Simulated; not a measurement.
# Tl chain started as a strip of triangles: one chain at several levels of theory

How many channels does the Tl chain started as a strip of triangles carry, and how sure is the answer?

Program: an electronic-structure code. Level of theory: DFT PBE, plane waves, PAW; relaxation of a chain's period, in the first sound run; inputs show where later runs differ. Results are calculated unless marked as measured.

## (1) The starting structure

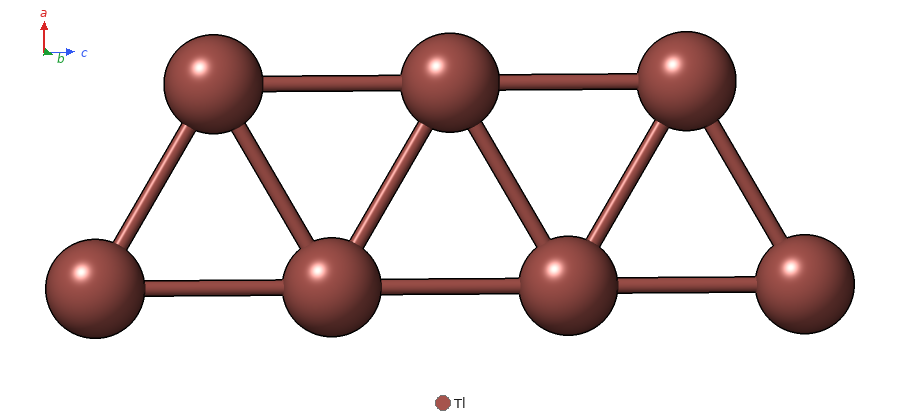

The cell as given, from the side, with the c axis across the page (thallium brown). 1×1×3 cells are drawn. Some periodic images of atoms are drawn too.

The cell holds 2 atoms: 2 Tl. Cell: a = 9.000 Å, b = 7.500 Å, c = 2.838 Å, α = 90.0°, β = 90.0°, γ = 90.0°. Vacuum lies along a and b. The structure's axis is c.

## (2) Relaxation of atoms and period, level PBE, cutoff 420 eV

Band widths follow the bond lengths, so the chain is relaxed first. The atoms and the third cell vector are free; the box across stays fixed as vacuum. Moments are seeded so that a magnetic state can form if it lies lower. A Fermi-Dirac smearing is set since the result may be a metal. The pressure printed is a third of the stress's trace over the whole box, vacuum included; only the stress along the axis is relaxed.

input.yaml

```yaml
crystal:
  lattice:
    - [9.0, 0.0, 0.0]
    - [0.0, 7.5, 0.0]
    - [0.0, 0.0, 2.83765]
  atoms:
    - { symbol: Tl, position: [0.365311111, 0.5, 0.0], spin: 0.5 }
    - { symbol: Tl, position: [0.634688889, 0.5, 0.5], spin: 0.5 }
magnetization:
  spin_polarized: true
kpoints:
  mp_grid: { grid: [1, 1, 29] }
scf:
  occupations: { method: fermi_dirac, width: 0.05 }
hamiltonian:
  xc: pbe
relax:
  cell: { fix: [a, b, alpha, beta, gamma] }
  max_steps: 60
```

On the command line:

```bash
> dft run input.yaml --threads 4 --pin off --max-ram 8192MiB --backend cpu --events-out ev --progress --plain --runs-dir out
```

Numbers of over 12 decimals in the logs are rounded to 6 here.

Output:

```text
Engine: dft, x86_64-unknown-linux-gnu
Pseudopotentials: kind: paw
Pseudopotential: Tl, paw, valence charge 13, recommended cutoff 420 eV (normal), Tl.paw
Functional definition: PBE
  parameter kappa = 0.804
  parameter beta = 0.066725
  exchange = pbe_x(kappa = kappa, mu = beta*pi^2/3)
  correlation = pbe_c(beta = beta)
Crystal: 2 atoms, lattice volume = 191.541 Å³
Basis set: ecut = 420 eV, 3755 PW (Γ), exchange–correlation on 128×108×40 points (8 copies of the dense FFT grid, shifted against one another)
Bands: 18, of which v1, the nominal top of the filled ones, is band 13 counted from 1 (12 counted from 0)
Symmetry: 8 space group operations
Space group: Pmma (ITA 51), of the structure as read, at distance tolerance 5.8e-5 Å
Magnetic group: BNS 51.289 (UNI 387), of the structure as read, at distance tolerance 5.8e-5 Å
k-points: 15 of 29
Non-local potential: Tl, projectors of the file, l = 0: 2, l = 1: 2, l = 2: 2, l = 3: 1
PAW form: soft (Blöchl's): semilocal exchange-correlation on the pseudo side does not see the compensation charge
PAW one-centre angular grid: Tl, 590 points (default); XC on 64 Gauss nodes
Initial density: superposition of atomic densities (neutral atoms: chi_scale 0, normalization atom)
Starting moments: Σ|m| = 1 μB on 2 of 2 sites
Initial wavefunctions: pseudopotential atomic-orbital guess
Functional: x = pbe(κ = 0.804, μ = 0.219515), c = pbe(β = 0.066725)
iter 1 solved again at ethr=1.42e-3 eV; its pass at ethr=3.10e-3 eV (dr2=3.70e-1 eV) is discarded
SCF iter   1: F=—  HF=-22886.510131 eV  |F-HF|=—  |Δ(HF+E_count)|=         —  Δρ=1.32e-2 (↑1.32e-2 ↓9.93e-3)  dr2=3.75e-1  dr2_m=1.93e-1  M=0.114 μB ∫|m|=0.114 μB  β_m=0.30  ethr=1.42e-3  ⟨swp⟩=1.0  Hψ=3897  notcnv=0
preconditioner: auto → LDOS  [metal: Δε(μ)=0.092 eV  Ē_g=13.459 eV  σ=0.050 eV  W_gap=0.43  n_scr=20 (ndim 8)  ℏωp=13.7 eV  f_vac=0.548  D(μ)=1.48/eV (n_scr^D=8)]
spin=Collinear: LDOS preconditioning applied to the charge; magnetization (m = ρ↑ − ρ↓) channel mixes plain (no charge-response kernel on spin).
SCF iter   2: F=—  HF=-22886.463692 eV  |F-HF|=—  |Δ(HF+E_count)|=   4.64e-2  Δρ=8.73e-3 (↑8.73e-3 ↓7.47e-3)  dr2=1.66e-1  dr2_m=9.61e-2  M=0.106 μB ∫|m|=0.106 μB  β_m=0.30  ethr=1.42e-3  ⟨swp⟩=2.0  Hψ=656  notcnv=0
SCF iter   3: F=—  HF=-22886.439871 eV  |F-HF|=—  |Δ(HF+E_count)|=   2.38e-2  Δρ=6.10e-3 (↑4.75e-3 ↓6.10e-3)  dr2=2.95e-2  dr2_m=4.75e-2  M=0.109 μB ∫|m|=0.109 μB  β_m=0.30  ethr=6.40e-4  ⟨swp⟩=2.0  Hψ=1102  notcnv=0  defer=2
SCF iter   4: F=—  HF=-22886.448691 eV  |F-HF|=—  |Δ(HF+E_count)|=   8.82e-3  Δρ=4.11e-3 (↑4.11e-3 ↓3.54e-3)  dr2=1.32e-2  dr2_m=2.43e-2  M=0.088 μB ∫|m|=0.088 μB  β_m=0.30  ethr=1.13e-4  ⟨swp⟩=2.0  Hψ=1130  notcnv=0  defer=4
SCF iter   5: F=—  HF=-22886.448829 eV  |F-HF|=—  |Δ(HF+E_count)|=   1.38e-4  Δρ=2.76e-3 (↑2.59e-3 ↓2.76e-3)  dr2=9.91e-4  dr2_m=1.23e-2  M=0.076 μB ∫|m|=0.076 μB  β_m=0.30  ethr=5.06e-5  ⟨swp⟩=2.0  Hψ=1078  notcnv=0  defer=5
SCF iter   6: F=—  HF=-22886.451402 eV  |F-HF|=—  |Δ(HF+E_count)|=   2.57e-3  Δρ=1.93e-3 (↑1.93e-3 ↓1.87e-3)  dr2=9.62e-5  dr2_m=6.31e-3  M=0.065 μB ∫|m|=0.065 μB  β_m=0.30  ethr=3.81e-6  ⟨swp⟩=2.4  Hψ=1064  notcnv=0  defer=8
SCF iter   7: F=—  HF=-22886.452494 eV  |F-HF|=—  |Δ(HF+E_count)|=   1.09e-3  Δρ=1.37e-3 (↑1.37e-3 ↓1.35e-3)  dr2=1.79e-5  dr2_m=3.25e-3  M=0.055 μB ∫|m|=0.055 μB  β_m=0.30  ethr=3.70e-7  ⟨swp⟩=2.4  Hψ=1009  notcnv=0  defer=8
Mixer restart at iter 7: flushing history
spin-set hold released at iteration 7 (site moments contracting): the magnetisation degrees of freedom join the quasi-Newton model from the next iteration; the mixer history was flushed
SCF iter   8: F=—  HF=-22886.453064 eV  |F-HF|=—  |Δ(HF+E_count)|=   5.70e-4  Δρ=9.85e-4 (↑9.85e-4 ↓9.74e-4)  dr2=1.08e-5  dr2_m=1.68e-3  M=0.047 μB ∫|m|=0.047 μB  β_m=0.65  ethr=6.89e-8  ⟨swp⟩=2.0  Hψ=593  notcnv=0  defer=8
SCF iter   9: F=—  HF=-22886.453844 eV  |F-HF|=—  |Δ(HF+E_count)|=   7.80e-4  Δρ=8.43e-5 (↑8.38e-5 ↓8.43e-5)  dr2=4.20e-7  dr2_m=1.23e-5  M=0.018 μB ∫|m|=0.018 μB  β_m=0.82  ethr=4.14e-8  ⟨swp⟩=2.1  Hψ=934  notcnv=0  defer=8
SCF iter  10: F=—  HF=-22886.453881 eV  |F-HF|=—  |Δ(HF+E_count)|=   3.68e-5  Δρ=4.81e-5 (↑4.81e-5 ↓4.79e-5)  dr2=1.21e-7  dr2_m=4.03e-6  M=0.011 μB ∫|m|=0.011 μB  β_m=0.91  ethr=1.62e-9  ⟨swp⟩=3.8  Hψ=1306  notcnv=0  defer=8
SCF iter  11: F=—  HF=-22886.453905 eV  |F-HF|=—  |Δ(HF+E_count)|=   2.34e-5  Δρ=3.97e-6 (↑3.67e-6 ↓3.97e-6)  dr2=2.22e-8  dr2_m=2.27e-8  M=0.001 μB ∫|m|=0.001 μB  β_m=0.96  ethr=3.85e-10  ⟨swp⟩=5.8  Hψ=2371  notcnv=0
SCF iter  12: F=—  HF=-22886.453905 eV  |F-HF|=—  |Δ(HF+E_count)|=   1.63e-7  Δρ=1.50e-6 (↑1.50e-6 ↓1.43e-6)  dr2=2.32e-8  dr2_m=4.81e-10  M=0.000 μB ∫|m|=0.000 μB  β_m=0.77  ethr=8.52e-11  ⟨swp⟩=4.0  Hψ=1840  notcnv=0
SCF iter  13: F=—  HF=-22886.453905 eV  |F-HF|=—  |Δ(HF+E_count)|=  9.50e-10  Δρ=3.82e-7 (↑3.82e-7 ↓3.59e-7)  dr2=1.13e-9  dr2_m=4.63e-11  M=0.000 μB ∫|m|=0.000 μB  β_m=0.85  ethr=8.52e-11  ⟨swp⟩=3.8  Hψ=1521  notcnv=0
SCF iter  14: F=-22886.453905 eV  HF=-22886.453905 eV  |F-HF|=6.18e-11  |Δ(HF+E_count)|=  7.82e-10  Δρ=1.11e-7 (↑1.11e-7 ↓9.61e-8)  dr2=1.06e-10  dr2_m=1.52e-12  M=0.000 μB ∫|m|=0.000 μB  ethr=4.36e-12  ⟨swp⟩=2.5  Hψ=1076  notcnv=0
WARN: the starting moments were not kept: the SCF closed with an absolute magnetisation of 5.1e-6 μB, where they sum to 1 μB in size (2 sites). That is at most 0.1 of that sum. Measured as dr2_m measures the in/out step, that magnetisation stands 1.1e-12 eV from none, at or under the dr2_threshold of 1.0e-7 eV: it is no larger than a step whose dr2_m would equal this threshold. The system may hold no moment; this SCF [...]
SCF 1 converged in 14 iterations: F = -22886.453905 eV  dr2 = 1.06e-10
  greatest PAW one-centre occupation: 0.963 electrons in one spin orbital (limit 2), on the Tl atom at site 1 (counted from 0), in its partial waves of l = 2
relax step   1: F+E_penalty+E_count = -22886.45390476 eV  Δ(F+E_penalty+E_count) = +0.000e0 eV  max|allowed force component| = 2.572e0 eV/Å  Δτ_max = 0.0000 Å  P = +3.411 GPa  Ω = 191.541 Å³  fix = [a, b, alpha, beta, gamma]  reactions: a +4.814, b +0.297 GPa  (14 SCF iters, dr2 threshold 1.00e-7 eV, accepted)
Crystal: 2 atoms, lattice volume = 194.957 Å³
Basis set: ecut = 420 eV, 3799 PW (Γ), exchange–correlation on 128×108×40 points (8 copies of the dense FFT grid, shifted against one another)
Initial density: handed on by an earlier stage of this run
Starting moments: Σ|m| = 1 μB on 2 of 2 sites; this step starts from the density that it was given
[...]
SCF 3 converged in 7 iterations: F = -22887.196325 eV  dr2 = 1.11e-10
  greatest PAW one-centre occupation: 0.964 electrons in one spin orbital (limit 2), on the Tl atom at site 1 (counted from 0), in its partial waves of l = 2
relax step   3: F+E_penalty+E_count = -22887.19632453 eV  Δ(F+E_penalty+E_count) = -9.623e-2 eV  max|allowed force component| = 3.000e-1 eV/Å  Δτ_max = 0.0563 Å  P = +0.485 GPa  Ω = 199.098 Å³  energy of the carried Pulay correction = -6.993e-4 eV  fix = [a, b, alpha, beta, gamma]  reactions: a -0.014, b +0.266 GPa  (7 SCF iters, dr2 threshold 2.00e-7 eV, accepted)
[...]
relax step   4: F+E_penalty+E_count = -22887.23683339 eV  Δ(F+E_penalty+E_count) = -4.051e-2 eV  max|allowed force component| = 1.196e-1 eV/Å  Δτ_max = 0.0545 Å  P = +0.058 GPa  Ω = 202.994 Å³  energy of the carried Pulay correction = -1.043e-3 eV  fix = [a, b, alpha, beta, gamma]  reactions: a -0.491, b +0.247 GPa  (7 SCF iters, dr2 threshold 2.00e-7 eV, accepted)
[...]
relax step   5: F+E_penalty+E_count = -22887.24722020 eV  Δ(F+E_penalty+E_count) = -1.039e-2 eV  max|allowed force component| = 1.629e-2 eV/Å  Δτ_max = 0.0723 Å  P = -0.191 GPa  Ω = 205.698 Å³  energy of the carried Pulay correction = -1.275e-3 eV  fix = [a, b, alpha, beta, gamma]  reactions: a -0.891, b +0.215 GPa  (8 SCF iters, dr2 threshold 2.00e-7 eV, accepted)
[...]
relax step   6: F+E_penalty+E_count = -22887.24748046 eV  Δ(F+E_penalty+E_count) = -2.603e-4 eV  max|allowed force component| = 3.816e-4 eV/Å  Δτ_max = 0.0078 Å  P = -0.210 GPa  Ω = 206.362 Å³  energy of the carried Pulay correction = -1.331e-3 eV  fix = [a, b, alpha, beta, gamma]  reactions: a -0.832, b +0.215 GPa  (7 SCF iters, dr2 threshold 2.60e-8 eV, accepted)
Basis set: ecut = 420 eV, 4017 PW (Γ), exchange–correlation on 128×108×48 points (8 copies of the dense FFT grid, shifted against one another)
Initial wavefunctions: pseudopotential atomic-orbital guess (no wavefunctions were taken with the density)
iter 1 solved again at ethr=1.12e-7 eV; its pass at ethr=3.10e-3 eV (dr2=2.91e-5 eV) is discarded
SCF iter   1: F=—  HF=-22887.248283 eV  |F-HF|=—  |Δ(HF+E_count)|=         —  Δρ=3.26e-5 (↑3.26e-5 ↓3.26e-5)  dr2=1.54e-6  dr2_m=5.64e-12  M=-0.000 μB ∫|m|=0.000 μB  β_m=0.30  ethr=1.12e-7  ⟨swp⟩=3.6  Hψ=4374  notcnv=0
preconditioner: auto → LDOS  [metal: Δε(μ)=0.028 eV  Ē_g=12.570 eV  σ=0.050 eV  W_gap=0.14  n_scr=20 (ndim 8)  ℏωp=13.2 eV  f_vac=0.526  D(μ)=2.16/eV (n_scr^D=8)]
spin=Collinear: LDOS preconditioning applied to the charge; magnetization (m = ρ↑ − ρ↓) channel mixes plain (no charge-response kernel on spin).
SCF iter   2: F=—  HF=-22887.248306 eV  |F-HF|=—  |Δ(HF+E_count)|=   2.31e-5  Δρ=2.20e-5 (↑2.20e-5 ↓2.20e-5)  dr2=5.45e-7  dr2_m=3.71e-12  M=-0.000 μB ∫|m|=0.000 μB  β_m=0.50  ethr=5.91e-9  ⟨swp⟩=3.4  Hψ=964  notcnv=0
SCF iter   3: F=—  HF=-22887.248349 eV  |F-HF|=—  |Δ(HF+E_count)|=   4.29e-5  Δρ=5.44e-6 (↑5.43e-6 ↓5.44e-6)  dr2=3.03e-8  dr2_m=1.00e-12  M=-0.000 μB ∫|m|=0.000 μB  β_m=0.63  ethr=2.09e-9  ⟨swp⟩=2.5  Hψ=956  notcnv=0
SCF iter   4: F=—  HF=-22887.248356 eV  |F-HF|=—  |Δ(HF+E_count)|=   7.65e-6  Δρ=4.09e-7 (↑4.09e-7 ↓4.09e-7)  dr2=4.10e-10  dr2_m=1.95e-13  M=-0.000 μB ∫|m|=0.000 μB  β_m=0.73  ethr=1.17e-10  ⟨swp⟩=2.7  Hψ=965  notcnv=0
SCF iter   5: F=—  HF=-22887.248364 eV  |F-HF|=—  |Δ(HF+E_count)|=   7.20e-6  Δρ=1.11e-7 (↑1.10e-7 ↓1.11e-7)  dr2=1.23e-10  dr2_m=6.13e-14  M=-0.000 μB ∫|m|=0.000 μB  β_m=0.72  ethr=1.58e-12  ⟨swp⟩=3.5  Hψ=1058  notcnv=0
SCF iter   6: F=—  HF=-22887.248364 eV  |F-HF|=—  |Δ(HF+E_count)|=  7.57e-10  Δρ=2.95e-8 (↑2.74e-8 ↓2.95e-8)  dr2=2.20e-11  dr2_m=2.13e-14  M=-0.000 μB ∫|m|=0.000 μB  β_m=0.86  ethr=1.00e-12  ⟨swp⟩=2.0  Hψ=636  notcnv=0
SCF iter   7: F=-22887.248364 eV  HF=-22887.248364 eV  |F-HF|=3.64e-12  |Δ(HF+E_count)|=  1.49e-10  Δρ=8.68e-9 (↑8.34e-9 ↓8.68e-9)  dr2=1.73e-12  dr2_m=2.79e-15  M=-0.000 μB ∫|m|=0.000 μB  ethr=1.00e-12  ⟨swp⟩=5.4  Hψ=1956  notcnv=0
the starting moments were not kept: the SCF closed with an absolute magnetisation of 2.8e-7 μB, where they sum to 1 μB in size (2 sites). That is at most 0.1 of that sum. Measured as dr2_m measures the in/out step, that magnetisation stands 2.1e-15 eV from none, at or under the dr2_threshold of 2.0e-11 eV: it is no larger than a step whose dr2_m would equal this threshold.
SCF 7 converged in 7 iterations: F = -22887.248364 eV  dr2 = 1.73e-12
relax step   7: F+E_penalty+E_count = -22887.24836362 eV  Δ(F+E_penalty+E_count) = -8.832e-4 eV  max|allowed force component| = 4.111e-4 eV/Å  Δτ_max = 0.0000 Å  P = -0.215 GPa  Ω = 206.362 Å³  fix = [a, b, alpha, beta, gamma]  reactions: a -0.837, b +0.211 GPa  stress off target by 1.87e-2 GPa on what of the cell is left free  SCF on the basis re-selected at this cell (its energy is not comparable with the rows above)  (7 SCF iters)
basis re-selected at this cell: Δ(F+E_penalty+E_count) = -8.832e-4 eV, ΔP = -0.005 GPa vs the last step (what re-selecting the basis moved, of the pressure what is left beyond the Pulay correction that the steps carried, after the strain that the cell walked since its last selection, with what the two solves' SCF thresholds leave and, on support functions, any second-order correction that the steps lacked; it is no measure of the basis error at this ecutwfc). The dense FFT grid was sized anew with the basis: this SCF ran on 64×54×24 points, the steps before it on 64×54×20, so part of this shift can come from that change (see relax.cell in the input reference). [rest of the remark cut]
SCF converged after 7 iterations
Magnetization: -0.0000 μB (13.0000 up, 13.0000 down)
Absolute magnetization: 0.0000 μB (∫|ρ↑−ρ↓|, with the PAW one-centre terms)
Spin contamination: 0.0000 ħ² per cell (⟨S²⟩ above its minimum at these occupations)
Per-site moments (μB) at R_I (Å): [(-3.318604492554457e-8, 1.261102), (-3.3186044861901596e-8, 1.261102)]
Free energy (F): -22887.248364 eV
Harris-Foulkes:  -22887.248364 eV  (|F-HF|=3.64e-12)
Internal energy: -22887.231958 eV  (E = F + TS)
E sigma→0 (E₀):  -22887.240161 eV
Entropy (-TS):   -0.016406 eV (-8.203 meV/atom)
Fermi energy:    0.345163 eV
--- Per-component energies (eV) ---
  E_band       = -247.425620
  E_kinetic    = 664.521553
  E_local      = -4235.230138  (includes V_loc(G=0)·N_el)
  E_nonlocal   = 634.201096
  E_hartree    = 1757.272969
  E_xc         = -459.617042
  E_vxc        = -281.502747  (∫ρ·V_xc dr)
  E_paw        = -20327.304640  (= ΣΔE_a)
  E_vpaw       = -543.961474  (= ΣTr[D̂ρ^β])
  E_aug_tail   = 0.000067  (compensation charges beyond the density's cutoff)
  E_ewald      = -921.075824
  E_smearing   = -0.016406  (= −TS)
  E_closure    = -0.000000  (closes the sum)
  Σ components = -22887.248364   (vs F -22887.248364, Δ=0.00e0)
--- Forces (eV/Å), atoms counted from 1 ---
  atom   1  Tl     0.00041114     0.00000000     0.00000000
  atom   2  Tl    -0.00041114     0.00000000     0.00000000
  max |Σ_I F_I| component: 5.42e-20 eV/Å
--- Stress (GPa, compression-positive) ---
       -0.836524       0.000000       0.000000
        0.000000       0.211038       0.000000
        0.000000       0.000000      -0.018668
  P = ⅓ Tr σ = -0.2147 GPa (-2.147 kbar)
--- Relaxed structure (6 steps of the walk, 6 accepted, 1 SCFs on fresh bases) ---
  F+E_penalty+E_count = -22887.24836362 eV   max|allowed force component| = 4.111e-4 eV/Å   (the final SCF, on the basis selected at the relaxed cell)
  cell:  # Å, volume = 206.3621 Å³
    - [9.0, 0.0, 0.0]
    - [0.0, 7.5, 0.0]
    - [0.0, 0.0, 3.057216]
  atoms:
    - { symbol: Tl, position: [0.324278, 0.5, 0.0] }
    - { symbol: Tl, position: [0.675722, 0.5, 0.5] }
```

The job ended after 30 s (4 threads of AMD EPYC 7R43, shared host; peak memory 0.55 GiB).

The steps of the relaxation:

| step | energy less that of the first step (eV) | largest force component (eV/Å) | pressure (GPa) | volume (Å³) |
| --- | --- | --- | --- | --- |
| 1 | 0.0000 | 2.5724 | 3.41 | 191.54 |
| 2 | -0.6462 | 0.6090 | 1.18 | 194.96 |
| 3 | -0.7424 | 0.3000 | 0.49 | 199.10 |
| 4 | -0.7829 | 0.1196 | 0.06 | 202.99 |
| 5 | -0.7933 | 0.0163 | -0.19 | 205.70 |
| 6 | -0.7936 | 0.0004 | -0.21 | 206.36 |
| 7* | -0.7945 | 0.0004 | -0.21 | 206.36 |

Relaxation steps marked * repeat the geometry before them on a plane-wave basis chosen anew for their cell, so energy and pressure can jump there.

Forces are held to the 8 operations that the run works with; a distortion that breaks them can't arise in this run.

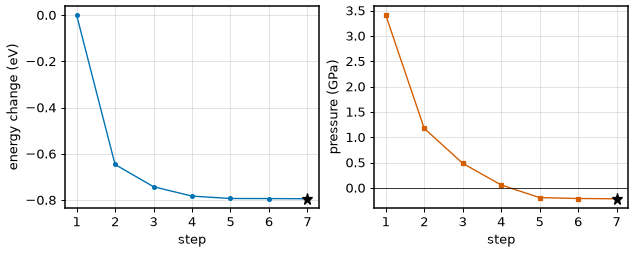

Energy and pressure along the relaxation. Stars mark steps on a basis chosen anew.

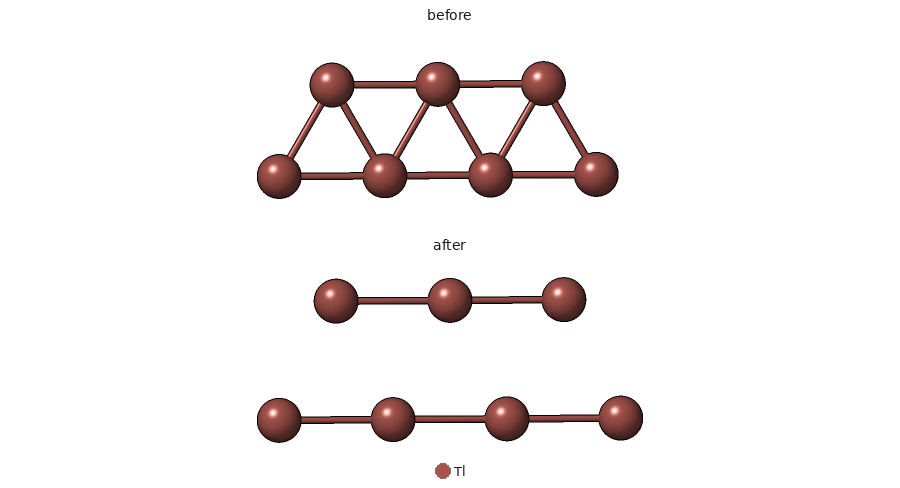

The structure before and after the relaxation, drawn at the same scale.

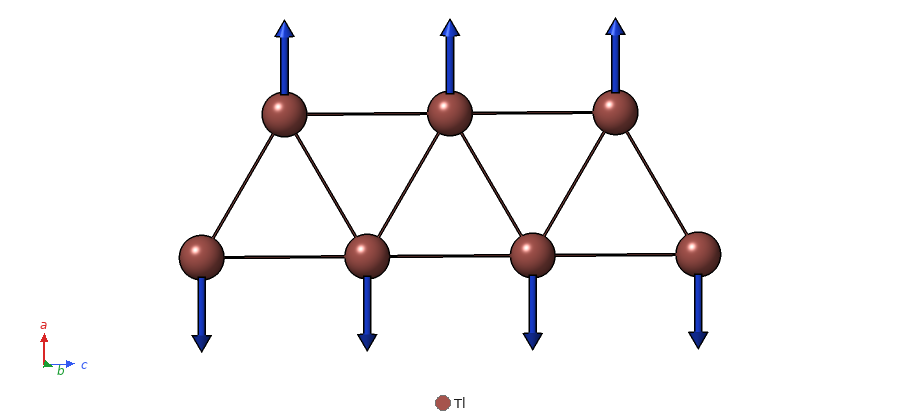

Displacements in the relaxation, exaggerated, measured against the changing cell; the longest in the cell stands for 0.37 Å. 1×1×3 cells are drawn. Some periodic images of atoms are drawn too.

| cell as run | before | after | change |
| --- | --- | --- | --- |
| c (Å) | 2.838 | 3.057 | +7.7 % |

The atoms that moved most (Å, along periodic axes as changes of fractional coordinates times the final cell, across vacuum about the mean position):

| atom | dx | dy | dz | length |
| --- | --- | --- | --- | --- |
| Tl1 | -0.369 | 0.000 | 0.000 | 0.369 |
| Tl2 | 0.369 | 0.000 | 0.000 | 0.369 |

The relaxed structure:

```
Tl
1.0
     9.00000    0.00000    0.00000
     0.00000    7.50000    0.00000
     0.00000    0.00000    3.05722
Tl
2
Cartesian
  2.9185 3.7500 0.0000
  6.0815 3.7500 1.5286
```

Numbers from this step:

```yaml
energy_at_zero_smearing: -22887.2402 eV
cell_length_along_the_wire: 3.057 Å
```

The cell's length comes to 3.057 Å with no moment.

[end of part 1 of 4]

[Logs are printed without paths, hosts, clocks, repeated set-up lines and the standing remarks that a program may print on its own settings, such as how far it seeks lower states.]

[Hosts, paths, dates, database ids (printed as entryN), source tags and the programs' standing remarks are cut or masked in the printed files.]
